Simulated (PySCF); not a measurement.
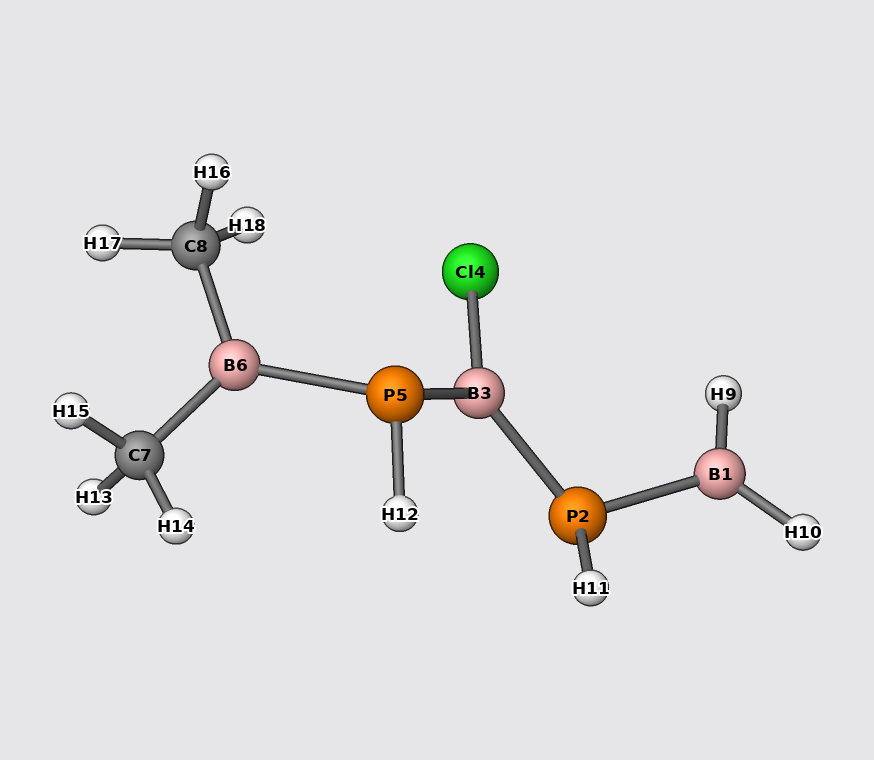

The questions are on IAO charges. Computed geometry: GFN2-xTB optimisation. No frequency run is at hand to confirm it as a minimum. Level of theory: PBE0/pcSseg-1, gas phase (PySCF 2.14.0).

List the IAO charges.

```
atom  value (e)
  B1      −0.25
  P2       0.29
  B3      −0.25
 Cl4      −0.04
  P5       0.22
  B6       0.12
  C7      −0.56
  C8      −0.57
  H9       0.04
 H10       0.04
 H11       0.00
 H12      −0.01
 H13       0.17
 H14       0.14
 H15       0.16
 H16       0.17
 H17       0.15
 H18       0.16
```

The geometry is semi-empirical. Around B, P such bond lengths and angles can be off by a tenth of an ångström or more and by several degrees, and values that hang on the shape move with them.

The PBE0/pcSseg-1 NMR shielding run behind this (18 atoms in its input) took 28 s of wall time on one thread of Intel Xeon 6975P-C, with a peak memory of 0.86 GiB. The host was shared with other jobs, which can slow a run.
